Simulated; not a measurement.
# The crystal structure of SnO

SnO, tetragonal, space group I4̄2m (No. 121), a = 5.266 Å and c = 9.760 Å. Cell and atoms were relaxed with LDA.

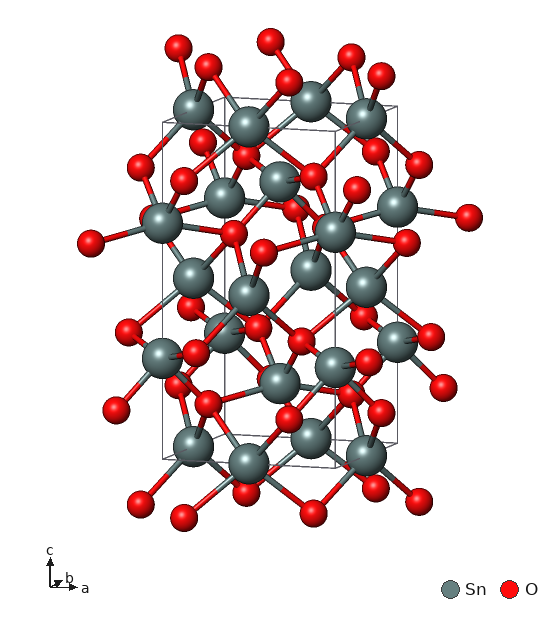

Thin lines mark the conventional cell. Atoms beyond the cell are drawn where they complete the neighbours of those inside.

Each Sn has four O neighbours, 2.03–2.43 Å away. Each O is bound to four Sn. Taken together, the bonds run through the whole crystal in three dimensions.

The conventional cell holds 8 formula units in 270.6 Å³, which makes a density of 6.61 g/cm³. The structure was constructed for the calculation and doesn't come from an experiment.

The run (cell relaxation, LDA, SnO, 8 atoms, k-mesh 8×8×8, cutoff 420 eV) took 38 s on 4 threads of Arm Neoverse V2, shared host.
